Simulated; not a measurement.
# CH$_{8}$N$_{2}$Si$_{2}$ (SMILES N=C([SiH3])[SiH2]N): what the fields show

Input

```
crystal:
  periodic: [false, false, false]
  atoms:
    - { symbol: "N", position_ang: [-0.3141, 1.248, 1.126] }
    - { symbol: C, position_ang: [-0.1496, 0.1507, 0.5298] }
    - { symbol: Si, position_ang: [-0.2603, -1.5184, 1.3375] }
    - { symbol: Si, position_ang: [0.3688, 0.0825, -1.2976] }
    - { symbol: "N", position_ang: [0.3472, 1.6416, -1.9741] }
    - { symbol: H, position_ang: [-0.5925, 1.1922, 2.1097] }
    - { symbol: H, position_ang: [1.1047, -2.2245, 1.2909] }
    - { symbol: H, position_ang: [-1.2235, -2.369, 0.7224] }
    - { symbol: H, position_ang: [-0.5769, -1.3419, 2.8298] }
    - { symbol: H, position_ang: [1.6377, -0.5166, -1.4811] }
    - { symbol: H, position_ang: [-0.7305, -0.678, -2.0452] }
    - { symbol: H, position_ang: [-0.5368, 2.0872, -1.7353] }
    - { symbol: H, position_ang: [0.9461, 2.2114, -1.3981] }
basis:
  gaussian:
    orbitals: "6-31G*"
correlation:
  method: mp2
output:
  orbitals: {}
```

Launched as:

```sh
python ch8n2si2_energy.py
```

The fields and orbitals are those of the mean-field reference, not of the correlated method.

All numbers below come from an electronic-structure code, MP2, Gaussian basis.

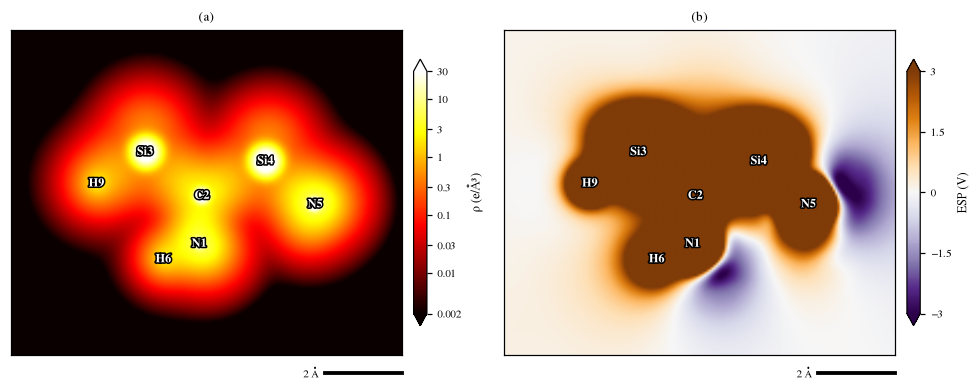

Figure 1. (a) total electron density; (b) electrostatic potential on the plane of atoms C2, Si4 and N5.

**Read the bonding off the picture.**

- Atoms in the plane: N, C, Si and H.
- C–N (1.26 Å): the density is about 2.9 e/Å³ at the midpoint.
- Si–N (1.70 Å): ρ at the midpoint is about 1.2 e/Å³.
- C–Si (1.86 Å): the density is about 1.1 e/Å³ at the midpoint.
- N–H (1.02 Å): ρ is about 2.8 e/Å³ halfway.
- C–Si (1.90 Å): ρ is about 0.99 e/Å³ halfway.
- In this plane, outside the dense part of the molecule, the potential is most negative (−3.1 V) near N5.

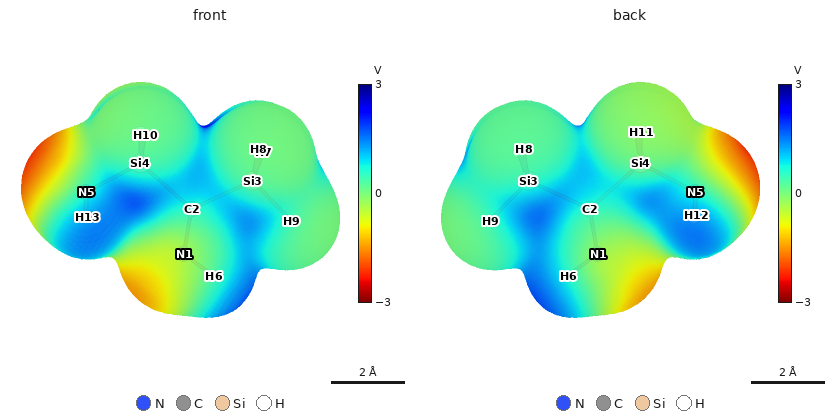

Figure 2. The molecular electrostatic potential painted on the density surface at 0.002 e/bohr³, seen from the front and from behind; the colour scale runs from red (negative) to blue (positive).

**Which sites attract a positive test charge, and which a negative one?**

A positive charge is drawn to the negative regions and a negative charge to the positive ones. The most negative region (about −2.1 V) lies over N5, the most positive (about +2.1 V) over Si3 and Si4. N5 is a likely acceptor of a hydrogen bond.

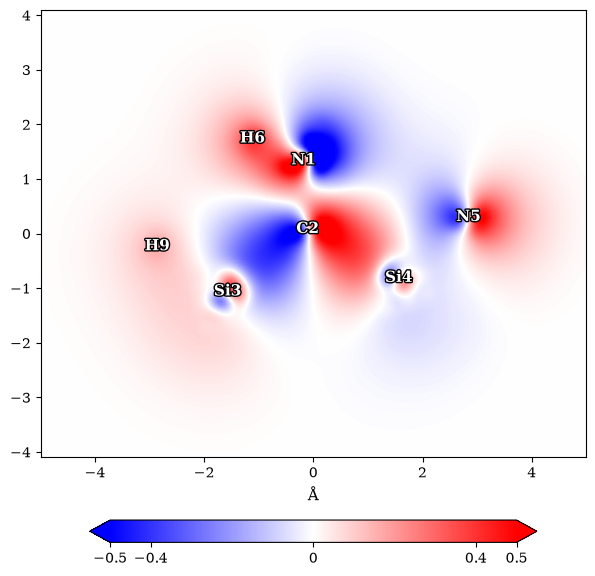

Figure 3. The HOMO on the plane of atoms N1, C2 and Si3 (values in Å⁻³ᐟ²; the overall sign is arbitrary).

**Describe this orbital and give its energy.**

It lies mainly on N1 (about 30 %), C2 (about 25 %), Si3 (about 15 %), Si4 (about 10 %) and N5 (about 10 %). Its energy is −9.84 eV.

Time and hardware: the run behind this (13 atoms in its input) needed 1.9 s on one thread of Intel Xeon Platinum 8375C (Ice Lake). The host was shared, and the program was a development build.
